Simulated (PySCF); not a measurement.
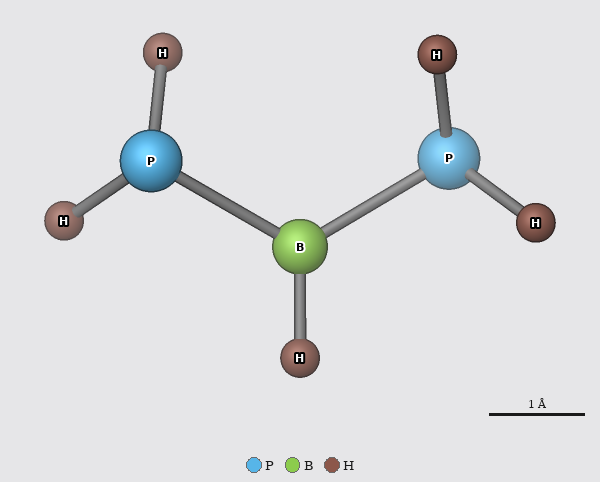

Figure 1. The structure as given in the input (ball-and-stick view, seen on its broad side). Bond lengths as drawn: B–H 1.17 Å, B–P 1.87 Å and H–P 1.38 Å.

# Excited-state calculation, with input and output: BP2H5

The run: excited-state calculation of BP2H5, SMILES PBP. Method and program: TDA PBE0/def2-SVPD, vertical, gas phase, core orbitals frozen in the response (PySCF 2.14.0).

The geometry comes from this level: GFN2-xTB. It belongs to a series of runs on one base structure; here: PBE0/def2-SVPD; 25 states, TDA.

## Input
```
{"job": {"kind": "uv", "xc": "PBE0", "basis": "def2-SVPD", "nstates": 25, "ntriplets": 5, "tda": true}, "charge": 0, "multiplicity": 1}
P     -1.573265     0.346888     0.336619
B      0.054613    -0.567831     0.321584
P      1.533305     0.105329    -0.599701
H     -1.558180     0.922574    -0.920176
H     -2.448085    -0.672383     0.016650
H      0.150282    -1.582009     0.899718
H      2.513729    -0.008073     0.365909
H      1.336659     1.464917    -0.445169
```

The first line tells a small driver script what to run in PySCF; the rest is the geometry in Å.

Run on 1 CPU thread, shared host.

Launch command:
```bash
OMP_NUM_THREADS=1 python <driver script> task.json out
```

## What the program printed
```
coarse grid: 7440 points
cycle   1  E = -709.9271621204  dE =  6.970e-02  |g| = 1.476e-01  |ddm| = 3.022e+00
cycle   2  E = -709.9269692028  dE =  1.929e-04  |g| = 1.560e-01  |ddm| = 6.955e-01
cycle   3  E = -709.9362293756  dE = -9.260e-03  |g| = 2.885e-02  |ddm| = 2.532e-01
cycle   4  E = -709.9365062754  dE = -2.769e-04  |g| = 1.017e-02  |ddm| = 6.078e-02
cycle   5  E = -709.9365406527  dE = -3.438e-05  |g| = 1.004e-03  |ddm| = 2.149e-02
cycle   6  E = -709.9365410336  dE = -3.808e-07  |g| = 3.535e-04  |ddm| = 2.447e-03
final grid: 61920 points
cycle   7  E = -710.0139261683  dE = -1.284e-05  |g| = 3.532e-03  |ddm| = 5.736e-02
cycle   8  E = -710.0139239786  dE =  2.190e-06  |g| = 4.243e-03  |ddm| = 1.092e-02
cycle   9  E = -710.0139302506  dE = -6.272e-06  |g| = 5.092e-04  |ddm| = 6.308e-03
cycle  10  E = -710.0139303535  dE = -1.029e-07  |g| = 6.095e-05  |ddm| = 9.454e-04
cycle  11  E = -710.0139303549  dE = -1.358e-09  |g| = 1.627e-05  |ddm| = 1.339e-04
cycle  12  E = -710.0139303550  dE = -1.015e-10  |g| = 2.474e-06  |ddm| = 4.528e-05
```

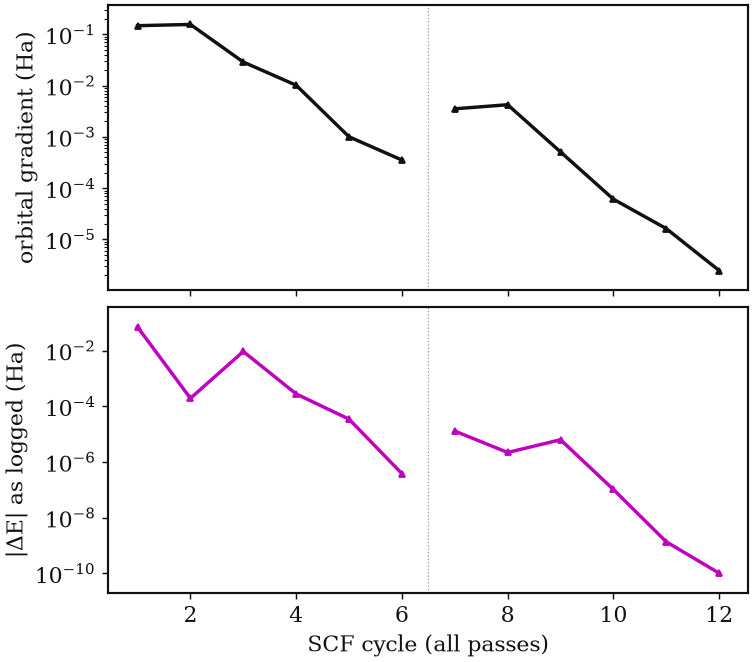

Figure 2. Convergence of the self-consistent field: orbital gradient and size of the energy change against the SCF cycle. The dotted line marks the change from a coarse to the final integration grid. The first 6 cycles use a coarse grid, the final grid takes over at cycle 7, and the field converges after 12 cycles in all.

```
converged SCF energy = -710.0139303550

Static polarisability (au): isotropic 71.077, principal 55.703 62.617 94.910

Singlet excitations
state   eV       nm        f      main configurations
  1   4.9276    251.6   0.02515   H-1->L 0.91
  2   4.9796    249.0   0.24446   H->L 0.92
  3   6.1132    202.8   0.01799   H-2->L 0.96
  4   6.5444    189.5   0.00020   H->L+1 0.95
  5   6.8503    181.0   0.03634   H-1->L+1 0.56, H->L+2 0.30, H-1->L+3 0.11
  6   6.8721    180.4   0.09689   H->L+2 0.50, H-1->L+1 0.41
  7   6.8928    179.9   0.01871   H-3->L 0.60, H-1->L+2 0.27
  8   6.9746    177.8   0.01528   H-1->L+2 0.58, H->L+3 0.25, H-3->L 0.13
  9   7.3803    168.0   0.04793   H->L+3 0.68, H-3->L 0.13, H-1->L+2 0.12
 10   7.6061    163.0   0.41578   H-1->L+3 0.72, H->L+2 0.14
 11   7.8745    157.5   0.01041   H->L+5 0.81, H-4->L 0.09
 12   7.9273    156.4   0.00076   H-4->L 0.87, H->L+5 0.08
 13   7.9316    156.3   0.07600   H->L+4 0.84
 14   8.1046    153.0   0.10455   H-1->L+5 0.75, H->L+7 0.08
 15   8.1692    151.8   0.01369   H-1->L+4 0.76, H->L+6 0.17
 16   8.2877    149.6   0.00198   H->L+6 0.75, H-1->L+4 0.17
 17   8.4965    145.9   0.01164   H-1->L+6 0.79, H-5->L 0.09
 18   8.5875    144.4   0.00024   H-2->L+1 0.95
 19   8.6094    144.0   0.02252   H-5->L 0.82, H-1->L+6 0.09
 20   8.7345    141.9   0.02151   H->L+7 0.82
 21   8.8542    140.0   0.06039   H-2->L+2 0.89
 22   8.9116    139.1   0.00810   H->L+8 0.84
 23   9.0483    137.0   0.06371   H-1->L+8 0.81, H-3->L+1 0.10
 24   9.0829    136.5   0.01445   H-1->L+7 0.81
 25   9.1516    135.5   0.08697   H-3->L+1 0.82, H-1->L+8 0.08

Triplet excitations (Tamm-Dancoff, eV): 3.6540 3.7294 5.4650 5.8707 6.0007
```

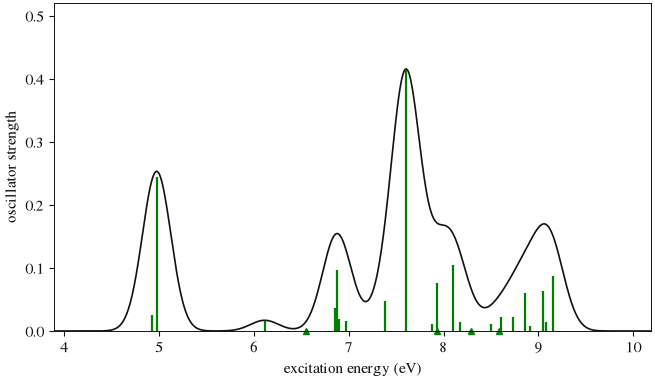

Figure 3. Computed excitations as sticks (degenerate states added up, dark ones marked on the axis), with a Gaussian envelope of 0.35 eV full width at half maximum, scaled to the tallest. Of the 25 states the lowest lies at 4.93 eV (f = 0.025); the strongest line is at 7.61 eV, or 163 nm (f = 0.416).

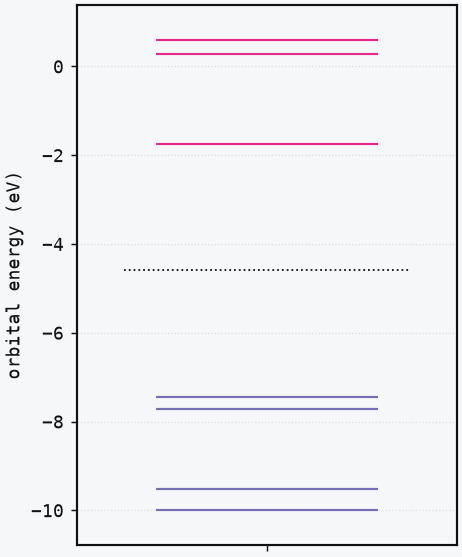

Figure 4. Orbital energies near the frontier; the dotted line parts filled from empty levels, and levels within 0.02 eV of each other stand side by side. Highest filled −7.44 eV, lowest empty −1.76 eV, 5.68 eV apart.

## Key numbers

```json
{"quantity": "outcome", "value": "converged"}
{"quantity": "total energy", "value": "−710.013930 hartree"}
{"quantity": "HOMO", "value": "−7.44 eV"}
{"quantity": "LUMO", "value": "−1.76 eV"}
{"quantity": "dipole moment", "value": "0.08 D"}
{"quantity": "mean polarisability", "value": "71.08 a.u."}
{"quantity": "lowest singlet excitation", "value": "4.93 eV"}
{"quantity": "wall time", "value": "5.3 s"}
{"quantity": "peak memory", "value": "0.45 GiB"}
```

## Remarks

Settings chosen away from the usual ones: PBE0/def2-SVPD; 25 states, TDA.

Hardware: one thread of Arm Neoverse V1. The machine was shared with other jobs.
